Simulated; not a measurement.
**Transmission past a defect: (4,4) C nanotube, O in place of one C**

Aim: how much does this defect scatter, and at which energies?

Method: DFT PBE, plane waves, PAW; relaxation of a wire's period, in the first sound run; inputs show where later runs differ.

**1. Set-up**

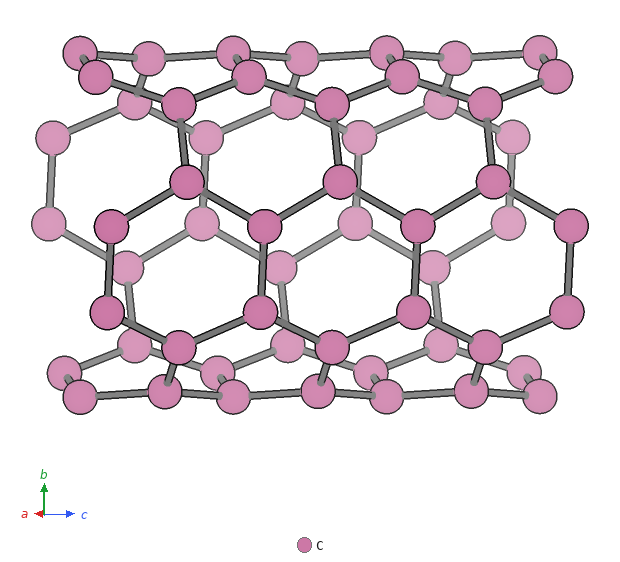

Start, viewed from the side, with the c axis across the page; carbon pink. 1×1×3 cells are drawn. Some periodic images of atoms are drawn too.

The cell holds 16 atoms: 16 C. Its edges and angles: a = 12.224 Å, b = 12.224 Å, c = 2.460 Å, α = 90.0°, β = 90.0°, γ = 90.0°. Vacuum lies along a and b. The structure's axis is c.

**2. The relaxed wire**

Band widths follow the bond lengths, so the wire is relaxed first. The atoms and the third cell vector are free; the box across stays fixed as vacuum. A Fermi-Dirac smearing is set since the result may be a metal. The pressure printed is a third of the stress's trace over the whole box, vacuum included; only the stress along the axis is relaxed.

The input, input.yaml:

```yaml
crystal:
  lattice:
    - [12.224, 0.0, 0.0]
    - [0.0, 12.224, 0.0]
    - [0.0, 0.0, 2.4595121467]
  atoms:
    - { symbol: C, position: [0.692135252, 0.610929348, 0.0] }
    - { symbol: C, position: [0.721858676, 0.500000019, 0.0] }
    - { symbol: C, position: [0.285701012, 0.557421265, 0.5] }
    - { symbol: C, position: [0.343122258, 0.65687778, 0.5] }
    - { symbol: C, position: [0.343122258, 0.343122258, 0.5] }
    - { symbol: C, position: [0.442578773, 0.285701012, 0.5] }
    - { symbol: C, position: [0.557421265, 0.714299026, 0.5] }
    - { symbol: C, position: [0.65687778, 0.65687778, 0.5] }
    - { symbol: C, position: [0.65687778, 0.343122258, 0.5] }
    - { symbol: C, position: [0.714299026, 0.442578773, 0.5] }
    - { symbol: C, position: [0.278141361, 0.500000019, 0.0] }
    - { symbol: C, position: [0.307864785, 0.38907069, 0.0] }
    - { symbol: C, position: [0.38907069, 0.692135252, 0.0] }
    - { symbol: C, position: [0.500000019, 0.721858676, 0.0] }
    - { symbol: C, position: [0.500000019, 0.278141361, 0.0] }
    - { symbol: C, position: [0.610929348, 0.307864785, 0.0] }
kpoints:
  mp_grid: { grid: [1, 1, 33] }
scf:
  occupations: { method: fermi_dirac, width: 0.05 }
hamiltonian:
  xc: pbe
relax:
  cell: { fix: [a, b, alpha, beta, gamma] }
  max_steps: 60
```

Started as:

```sh
dft run input.yaml --threads 16 --pin off --max-ram 61440MiB --backend cuda --events-out ev --progress --plain --runs-dir out --max-vram 78GiB
```

Numbers of over 12 decimals in the logs are rounded to 6 here.

Log:

```text
Engine: dft, aarch64-unknown-linux-gnu
Pseudopotentials: kind: paw
Pseudopotential: C, paw, valence charge 4, recommended cutoff 420 eV (normal), C.paw
Functional definition: PBE
  parameter kappa = 0.804
  parameter beta = 0.066725
  exchange = pbe_x(kappa = kappa, mu = beta*pi^2/3)
  correlation = pbe_c(beta = beta)
concurrent solve slots: 9 of 16 are kept, ahead of what memory takes: no pass of the eigensolver takes more rounds on 9
device memory: the entry about to start is reckoned to put 7.7 GiB on a device that reports 148.4 GiB free (of which the cap on the GPU budget leaves the run 78.0 GiB)
GPU FFT provider: cuFFT
GPU libraries: cuBLAS 13.8.1, cuFFT 12.4.0, cuSOLVER 12.3.2
GPU matrix products: emulated (plane waves: as basis.precision tells), large ones in fixed point in workspaces of 1.00 GiB
Crystal: 16 atoms, lattice volume = 367.515 Å³
Basis set: ecut = 420 eV, 7121 PW (Γ), exchange–correlation on 180×180×36 points (8 copies of the dense FFT grid, shifted against one another)
Bands: 48, of which v1, the nominal top of the filled ones, is band 32 counted from 1 (31 counted from 0)
Symmetry: 8 space group operations
Space group: P4/m (ITA 83), of the structure as read, at distance tolerance 7.2e-5 Å
k-points: 17 of 33
Non-local potential: C, projectors of the file, l = 0: 2, l = 1: 2, l = 2: 1
PAW form: soft (Blöchl's): semilocal exchange-correlation on the pseudo side does not see the compensation charge
PAW one-centre angular grid: C, 110 points (default); XC on 64 Gauss nodes
Initial density: superposition of atomic densities (neutral atoms: chi_scale 0, normalization atom), corrected by the library's trained network
Initial wavefunctions: pseudopotential atomic-orbital guess
GPU buffer pool allocated for 145800 grid points (all kernels)
GPU transforms: local potential and band sums: pruned to the plane-wave sphere, on 81×81×18
Functional: x = pbe(κ = 0.804, μ = 0.219515), c = pbe(β = 0.066725)
SCF iter   1: F=—  HF=-4010.559556 eV  |F-HF|=—  |Δ(HF+E_count)|=         —  Δρ=3.98e-3  dr2=4.42e-2  ethr=1.77e-3  ⟨swp⟩=13.0  Hψ=5874  notcnv=0  defer=77
preconditioner: auto → LDOS  [metal: Δε(μ)=0.105 eV  Ē_g=14.238 eV  σ=0.050 eV  W_gap=0.48  n_scr=44 (ndim 8)  ℏωp=15.5 eV  f_vac=0.582  D(μ)=0.94/eV (n_scr^D=4)  β→1.0]
SCF iter   2: F=—  HF=-4010.585646 eV  |F-HF|=—  |Δ(HF+E_count)|=   2.61e-2  Δρ=9.95e-4  dr2=1.21e-2  ethr=6.90e-5  ⟨swp⟩=3.6  Hψ=1783  notcnv=0  defer=144
SCF iter   3: F=—  HF=-4010.583841 eV  |F-HF|=—  |Δ(HF+E_count)|=   1.80e-3  Δρ=6.85e-4  dr2=6.69e-3  ethr=1.89e-5  ⟨swp⟩=2.5  Hψ=1246  notcnv=0  defer=144
SCF iter   4: F=—  HF=-4010.582183 eV  |F-HF|=—  |Δ(HF+E_count)|=   1.66e-3  Δρ=2.67e-4  dr2=9.30e-4  ethr=1.05e-5  ⟨swp⟩=2.0  Hψ=977  notcnv=0  defer=144
SCF iter   5: F=—  HF=-4010.581977 eV  |F-HF|=—  |Δ(HF+E_count)|=   2.05e-4  Δρ=5.66e-5  dr2=4.46e-5  ethr=1.45e-6  ⟨swp⟩=2.0  Hψ=1005  notcnv=0  defer=144
SCF iter   6: F=—  HF=-4010.582107 eV  |F-HF|=—  |Δ(HF+E_count)|=   1.29e-4  Δρ=7.63e-6  dr2=8.97e-7  ethr=6.97e-8  ⟨swp⟩=2.1  Hψ=1136  notcnv=0  defer=144
SCF iter   7: F=-4010.582106 eV  HF=-4010.582106 eV  |F-HF|=1.15e-8  |Δ(HF+E_count)|=   2.32e-7  Δρ=1.56e-6  dr2=1.63e-8  ethr=1.56e-10  ⟨swp⟩=3.3  Hψ=3131  notcnv=0
SCF 1 converged in 7 iterations: F = -4010.582106 eV  dr2 = 1.63e-8
  greatest PAW one-centre occupation: 0.676 electrons in one spin orbital (limit 2), on the C atom at site 9 (counted from 0), in its partial waves of l = 0
relax step   1: F+E_penalty+E_count = -4010.58210644 eV  Δ(F+E_penalty+E_count) = +0.000e0 eV  max|allowed force component| = 4.654e-1 eV/Å  Δτ_max = 0.0000 Å  P = +3.669 GPa  Ω = 367.515 Å³  fix = [a, b, alpha, beta, gamma]  reactions: a +4.250, b +4.250 GPa  (7 SCF iters, dr2 threshold 1.00e-7 eV, accepted)
concurrent solve slots: 9 of 16 are kept, ahead of what memory takes: no pass of the eigensolver takes more rounds on 9
device memory: the entry about to start is reckoned to put 7.6 GiB (of the 7.7 GiB reckoned in all, the device holds 0.1 GiB already) on a device that reports 148.3 GiB free (of which the cap on the GPU budget leaves the run 77.9 GiB)
GPU FFT provider: cuFFT
GPU libraries: cuBLAS 13.8.1, cuFFT 12.4.0, cuSOLVER 12.3.2
GPU matrix products: emulated (plane waves: as basis.precision tells), large ones in fixed point in workspaces of 1.00 GiB
Crystal: 16 atoms, lattice volume = 367.712 Å³
Initial density: handed on by an earlier stage of this run
Initial wavefunctions: those handed on with the density
GPU buffer pool allocated for 145800 grid points (all kernels)
GPU transforms: local potential and band sums: pruned to the plane-wave sphere, on 81×81×18
iter 1 solved again at ethr=4.72e-4 eV; its pass at ethr=3.10e-3 eV (dr2=3.02e-1 eV) is discarded
SCF iter   1: F=—  HF=-4010.850884 eV  |F-HF|=—  |Δ(HF+E_count)|=         —  Δρ=9.52e-3  dr2=2.93e-1  ethr=4.72e-4  ⟨swp⟩=3.4  Hψ=3564  notcnv=0  defer=1
preconditioner: auto → LDOS  [metal: Δε(μ)=0.049 eV  Ē_g=13.979 eV  σ=0.050 eV  W_gap=0.24  n_scr=44 (ndim 8)  ℏωp=15.5 eV  f_vac=0.583  D(μ)=1.15/eV (n_scr^D=8)  β→1.0]
SCF iter   2: F=—  HF=-4010.883649 eV  |F-HF|=—  |Δ(HF+E_count)|=   3.28e-2  Δρ=5.88e-3  dr2=4.03e-1  ethr=4.58e-4  ⟨swp⟩=5.4  Hψ=2445  notcnv=0  defer=16
SCF iter   3: F=—  HF=-4010.765240 eV  |F-HF|=—  |Δ(HF+E_count)|=   1.18e-1  Δρ=7.70e-4  dr2=1.57e-3  ethr=4.58e-4  ⟨swp⟩=3.6  Hψ=1643  notcnv=0  defer=24
SCF iter   4: F=—  HF=-4010.765036 eV  |F-HF|=—  |Δ(HF+E_count)|=   2.04e-4  Δρ=1.03e-4  dr2=1.47e-5  ethr=2.46e-6  ⟨swp⟩=2.0  Hψ=1461  notcnv=0  defer=29
SCF iter   5: F=—  HF=-4010.765044 eV  |F-HF|=—  |Δ(HF+E_count)|=   8.02e-6  Δρ=3.60e-5  dr2=4.39e-6  ethr=2.50e-9  ⟨swp⟩=5.0  Hψ=3058  notcnv=0
SCF iter   6: F=-4010.765043 eV  HF=-4010.765043 eV  |F-HF|=1.48e-7  |Δ(HF+E_count)|=   7.40e-7  Δρ=8.39e-6  dr2=2.26e-7  ethr=2.50e-9  ⟨swp⟩=4.4  Hψ=2496  notcnv=0
SCF 2 converged in 6 iterations: F = -4010.765043 eV  dr2 = 2.26e-7
  greatest PAW one-centre occupation: 0.671 electrons in one spin orbital (limit 2), on the C atom at site 15 (counted from 0), in its partial waves of l = 0
relax step   2: F+E_penalty+E_count = -4010.76504295 eV  Δ(F+E_penalty+E_count) = -1.829e-1 eV  max|allowed force component| = 2.298e-1 eV/Å  Δτ_max = 0.0406 Å  P = +1.154 GPa  Ω = 367.712 Å³  energy of the carried Pulay correction = -2.551e-4 eV  fix = [a, b, alpha, beta, gamma]  reactions: a +1.228, b +1.228 GPa  (6 SCF iters, dr2 threshold 1.60e-6 eV, accepted)
concurrent solve slots: 9 of 16 are kept, ahead of what memory takes: no pass of the eigensolver takes more rounds on 9
[...]
relax step   3: F+E_penalty+E_count = -4010.78409497 eV  Δ(F+E_penalty+E_count) = -1.905e-2 eV  max|allowed force component| = 1.011e-1 eV/Å  Δτ_max = 0.0149 Å  P = +0.050 GPa  Ω = 368.358 Å³  energy of the carried Pulay correction = -1.095e-3 eV  fix = [a, b, alpha, beta, gamma]  reactions: a +0.094, b +0.094 GPa  (5 SCF iters, dr2 threshold 1.60e-6 eV, accepted)
[...]
relax step   4: F+E_penalty+E_count = -4010.78513988 eV  Δ(F+E_penalty+E_count) = -1.045e-3 eV  max|allowed force component| = 7.683e-3 eV/Å  Δτ_max = 0.0056 Å  P = -0.008 GPa  Ω = 368.310 Å³  energy of the carried Pulay correction = -1.032e-3 eV  fix = [a, b, alpha, beta, gamma]  reactions: a -0.031, b -0.031 GPa  (5 SCF iters, dr2 threshold 6.38e-7 eV, accepted)
concurrent solve slots: 9 of 16 are kept, ahead of what memory takes: no pass of the eigensolver takes more rounds on 9
device memory: the entry about to start is reckoned to put 7.7 GiB on a device that reports 148.9 GiB free (of which the cap on the GPU budget leaves the run 78.0 GiB)
GPU FFT provider: cuFFT
GPU libraries: cuBLAS 13.8.1, cuFFT 12.4.0, cuSOLVER 12.3.2
GPU matrix products: emulated (plane waves: as basis.precision tells), large ones in fixed point in workspaces of 1.00 GiB
Initial wavefunctions: pseudopotential atomic-orbital guess (no wavefunctions were taken with the density)
GPU buffer pool allocated for 145800 grid points (all kernels)
GPU transforms: local potential and band sums: pruned to the plane-wave sphere, on 81×81×18
iter 1 solved again at ethr=7.91e-7 eV; its pass at ethr=3.10e-3 eV (dr2=5.06e-4 eV) is discarded
SCF iter   1: F=—  HF=-4010.786092 eV  |F-HF|=—  |Δ(HF+E_count)|=         —  Δρ=1.12e-5  dr2=1.47e-7  ethr=7.91e-7  ⟨swp⟩=6.0  Hψ=8335  notcnv=0  defer=2
eigensolver tolerance schedule: the retry pair's looser diagonalisation over-reported the residual by 3432.78 of it (diagonalisation noise at 7.04 of the residual, at the tolerance the schedule requests for it); recorded, not acted on — ethr = c·dr2/N_el stays at c = 1.0e-1
preconditioner: auto → LDOS  [insulator: Δε(μ)=0.147 eV  Ē_g=13.998 eV  σ=0.050 eV  W_gap=0.63  n_scr=44 (ndim 8)  ℏωp=15.5 eV  f_vac=0.580  D(μ)=0.75/eV (n_scr^D=4)  ε∞_Penn≈2.2  β→1.0]
SCF iter   2: F=—  HF=-4010.786150 eV  |F-HF|=—  |Δ(HF+E_count)|=   5.80e-5  Δρ=7.52e-6  dr2=2.26e-7  ethr=2.30e-10  ⟨swp⟩=3.2  Hψ=1925  notcnv=0  defer=4
SCF iter   3: F=—  HF=-4010.786150 eV  |F-HF|=—  |Δ(HF+E_count)|=   5.25e-8  Δρ=2.07e-6  dr2=1.44e-8  ethr=2.30e-10  ⟨swp⟩=2.0  Hψ=1308  notcnv=0  defer=4
SCF iter   4: F=—  HF=-4010.786150 eV  |F-HF|=—  |Δ(HF+E_count)|=   3.03e-9  Δρ=2.40e-7  dr2=3.01e-10  ethr=2.24e-11  ⟨swp⟩=2.8  Hψ=1432  notcnv=0  defer=4
SCF iter   5: F=—  HF=-4010.786150 eV  |F-HF|=—  |Δ(HF+E_count)|=  2.88e-10  Δρ=1.91e-7  dr2=2.96e-10  ethr=1.00e-12  ⟨swp⟩=13.9  Hψ=4526  notcnv=0
SCF iter   6: F=-4010.786150 eV  HF=-4010.786150 eV  |F-HF|=5.50e-11  |Δ(HF+E_count)|=  1.38e-10  Δρ=1.91e-8  dr2=7.09e-13  ethr=1.00e-12  ⟨swp⟩=3.1  Hψ=2900  notcnv=0
SCF 5 converged in 6 iterations: F = -4010.786150 eV  dr2 = 7.09e-13
relax step   5: F+E_penalty+E_count = -4010.78614985 eV  Δ(F+E_penalty+E_count) = -1.010e-3 eV  max|allowed force component| = 7.914e-3 eV/Å  Δτ_max = 0.0000 Å  P = -0.001 GPa  Ω = 368.310 Å³  fix = [a, b, alpha, beta, gamma]  reactions: a -0.019, b -0.019 GPa  stress off target by 3.37e-2 GPa on what of the cell is left free  SCF on the basis re-selected at this cell (its energy is not comparable with the rows above)  (6 SCF iters)
basis re-selected at this cell: Δ(F+E_penalty+E_count) = -1.010e-3 eV, ΔP = +0.007 GPa vs the last step (what re-selecting the basis moved, of the pressure what is left beyond the Pulay correction that the steps carried, after the strain that the cell walked since its last selection, with what the two solves' SCF thresholds leave and, on support functions, any second-order correction that the steps lacked; it is no m [...]
SCF converged after 6 iterations
Free energy (F): -4010.786150 eV
Harris-Foulkes:  -4010.786150 eV  (|F-HF|=5.50e-11)
Internal energy: -4010.780105 eV  (E = F + TS)
E sigma→0 (E₀):  -4010.783127 eV
Entropy (-TS):   -0.006045 eV (-0.378 meV/atom)
Fermi energy:    0.158584 eV
--- Per-component energies (eV) ---
  E_band       = -585.560197
  E_kinetic    = 1450.152762
  E_local      = -13206.498388  (includes V_loc(G=0)·N_el)
  E_nonlocal   = 435.776526
  E_hartree    = 5895.455067
  E_xc         = -765.711393
  E_vxc        = -947.836498  (∫ρ·V_xc dr)
  E_paw        = -1588.866952  (= ΣΔE_a)
  E_vpaw       = -108.064810  (= ΣTr[D̂ρ^β])
  E_aug_tail   = 0.000125  (compensation charges beyond the density's cutoff)
  E_ewald      = 3768.912148
  E_smearing   = -0.006045  (= −TS)
  E_closure    = -0.000000  (closes the sum)
  Σ components = -4010.786150   (vs F -4010.786150, Δ=0.00e0)
--- Forces (eV/Å), atoms counted from 1 ---
  atom   1  C      0.00215794    -0.00676824     0.00000000
  atom   2  C     -0.00115414     0.00791444     0.00000000
  atom   3  C      0.00324233     0.00665335     0.00000000
  atom   4  C     -0.00483884    -0.00664969     0.00000000
  atom   5  C      0.00664969    -0.00483884     0.00000000
  atom   6  C     -0.00665335     0.00324233     0.00000000
  atom   7  C      0.00665335    -0.00324233     0.00000000
  atom   8  C     -0.00664969     0.00483884     0.00000000
  atom   9  C      0.00483884     0.00664969     0.00000000
  atom  10  C     -0.00324233    -0.00665335     0.00000000
  atom  11  C      0.00115414    -0.00791444     0.00000000
  atom  12  C     -0.00215794     0.00676824     0.00000000
  atom  13  C      0.00676824     0.00215794     0.00000000
  atom  14  C     -0.00791444    -0.00115414     0.00000000
  atom  15  C      0.00791444     0.00115414     0.00000000
  atom  16  C     -0.00676824    -0.00215794     0.00000000
  max |Σ_I F_I| component: 3.47e-18 eV/Å
--- Stress (GPa, compression-positive) ---
       -0.018571      -0.000000       0.000000
        0.000000      -0.018571       0.000000
        0.000000       0.000000       0.033703
  P = ⅓ Tr σ = -0.0011 GPa (-0.011 kbar)
--- Band table (eV; the first three rows and the last of 17) ---
  k-point 0: bands = [... 28 lower, -3.3450, -3.1876, -3.0110, -1.6847, 1.5208, 3.1553, 3.2835, 3.2835, ... 12 higher]
  k-point 1: bands = [... 28 lower, -3.3280, -3.2166, -3.0789, -1.6666, 1.5202, 3.1774, 3.2831, 3.2831, ... 12 higher]
  k-point 2: bands = [... 28 lower, -3.2771, -3.2771, -3.2758, -1.6121, 1.5158, 3.2436, 3.2780, 3.2780, ... 12 higher]
  k-point 16: bands = [... 28 lower, -2.4215, -2.4215, -2.2249, -2.2244, 1.0616, 1.0623, 1.7784, 1.7784, ... 12 higher]
--- Relaxed structure (4 steps of the walk, 4 accepted, 1 SCFs on fresh bases) ---
  F+E_penalty+E_count = -4010.78614985 eV   max|allowed force component| = 7.914e-3 eV/Å   (the final SCF, on the basis selected at the relaxed cell)
  cell:  # Å, volume = 368.3097 Å³
    - [12.224, 0, 0.0]
    - [0, 12.224, 0.0]
    - [0.0, 0.0, 2.464827]
  atoms:
    - { symbol: C, position: [0.695731, 0.613862, 0.0] }
    - { symbol: C, position: [0.726466, 0.500745, 0.0] }
    - { symbol: C, position: [0.281065, 0.557893, 0.500000] }
    - { symbol: C, position: [0.339349, 0.659595, 0.500000] }
    - { symbol: C, position: [0.340405, 0.339349, 0.500000] }
    - { symbol: C, position: [0.442107, 0.281065, 0.500000] }
    - { symbol: C, position: [0.557893, 0.718935, 0.500000] }
    - { symbol: C, position: [0.659595, 0.660651, 0.500000] }
    - { symbol: C, position: [0.660651, 0.340405, 0.500000] }
    - { symbol: C, position: [0.718935, 0.442107, 0.500000] }
    - { symbol: C, position: [0.273534, 0.499255, 0.0] }
    - { symbol: C, position: [0.304269, 0.386138, 0.0] }
    - { symbol: C, position: [0.386138, 0.695731, 0.0] }
    - { symbol: C, position: [0.499255, 0.726466, 0.0] }
    - { symbol: C, position: [0.500745, 0.273534, 0.0] }
    - { symbol: C, position: [0.613862, 0.304269, 0.0] }
```

It took 3.4 s on 1 × NVIDIA GB200 with 16 threads of Arm Neoverse V2, shared host; peak memory 1.1 GiB; 15 s of CPU time.

The steps of the relaxation:

```
step  energy less that of the first step (eV)  largest force component (eV/Å)  pressure (GPa)  volume (Å³)
   1                                   0.0000                          0.4654            3.67       367.52
   2                                  -0.1829                          0.2298            1.15       367.71
   3                                  -0.2020                          0.1011            0.05       368.36
   4                                  -0.2030                          0.0077           -0.01       368.31
  5*                                  -0.2040                          0.0079            0.00       368.31
```

Relaxation steps marked * repeat the geometry before them on a plane-wave basis chosen anew for their cell, so energy and pressure can jump there.

Forces are held to the 8 operations that the run works with; a distortion that breaks them can't arise in this run.

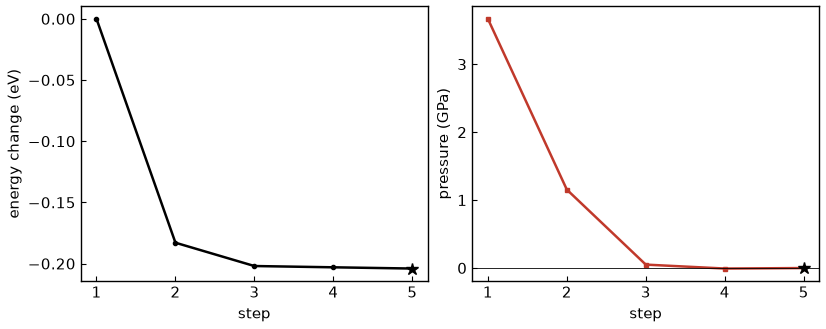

Energy and pressure along the relaxation. Stars mark steps on a basis chosen anew.

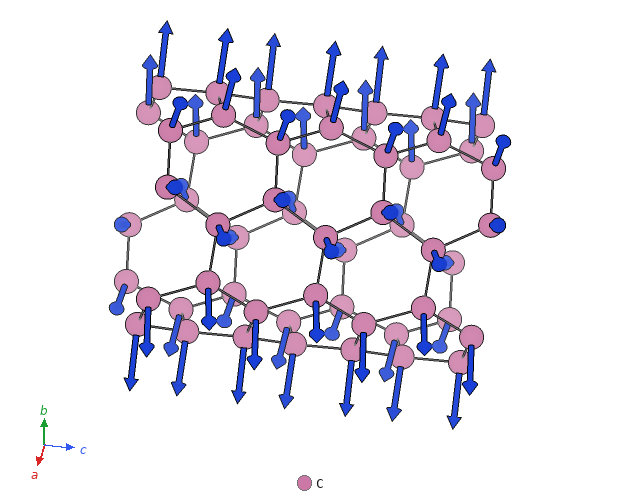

Displacements in the relaxation, exaggerated, measured against the changing cell; the longest in the cell stands for 0.06 Å. 1×1×3 cells are drawn. Some periodic images of atoms are drawn too.

```
cell as run  before  after  change
      c (Å)   2.460  2.465  +0.2 %
```

The atoms that moved most (Å, along periodic axes as changes of fractional coordinates times the final cell, across vacuum about the mean position):

```
atom      dx      dy     dz  length
 C14  -0.009   0.056  0.000   0.057
  C2   0.056   0.009  0.000   0.057
 C11  -0.056  -0.009  0.000   0.057
 C15   0.009  -0.056  0.000   0.057
  C6  -0.006  -0.057  0.000   0.057
  C3  -0.057   0.006  0.000   0.057
 C10   0.057  -0.006  0.000   0.057
  C7   0.006   0.057  0.000   0.057
```

This step gave:

| Item | Value |
| --- | --- |
| energy at zero smearing | -4010.7831 eV |
| cell length along the wire | 2.465 Å |

The cell's length comes to 2.465 Å with spin left out.

(Part 1 of 4 ends here.)

[Logs are printed without paths, hosts, clocks, repeated set-up lines and the standing remarks that a program may print on its own settings, such as how far it seeks lower states.]

[Hosts, paths, dates, database ids (printed as entryN), source tags and the programs' standing remarks are cut or masked in the printed files.]
